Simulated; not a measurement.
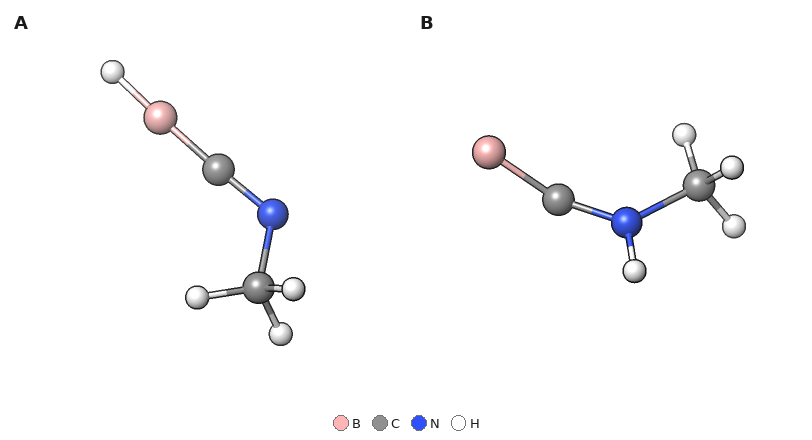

2 stationary structures of one formula. Geometries: PBE0-D4/def2-TZVP. Electronic energies: B3LYP-D4/def2-TZVPP, without zero-point energy. No frequency run is at hand to confirm each as a minimum. Each is one conformer, not always the lowest.

Which structure is the most stable?

A is lowest (Cs); B lies 2.166 eV above it (C1).

Give E(B) − E(A) in eV at these levels too: B3LYP-D4/def2-TZVPP; ωB97M-V/def2-TZVPP; r2SCAN-D4/def2-TZVPP; PBE-D4/def2-TZVPP; PBE0-D4/def2-TZVP; PBE0-D4/def2-TZVPP; RHF-CCSD(T) (frozen core)/def2-TZVPP.

```csv
level,E(B) − E(A) (eV)
B3LYP-D4/def2-TZVPP,+2.166
ωB97M-V/def2-TZVPP,+2.064
r2SCAN-D4/def2-TZVPP,+2.169
PBE-D4/def2-TZVPP,+2.096
PBE0-D4/def2-TZVP,+2.129
PBE0-D4/def2-TZVPP,+2.113
RHF-CCSD(T) (frozen core)/def2-TZVPP,+1.976
```

Cost: 14 timed runs behind this (inputs of 8 atoms) needed 2.4 to 42 s of wall time each (median 3.5 s), on 2 threads of Arm Neoverse V1 or Intel Xeon Platinum 8175M. The hosts were shared with other jobs. The program was a development build.
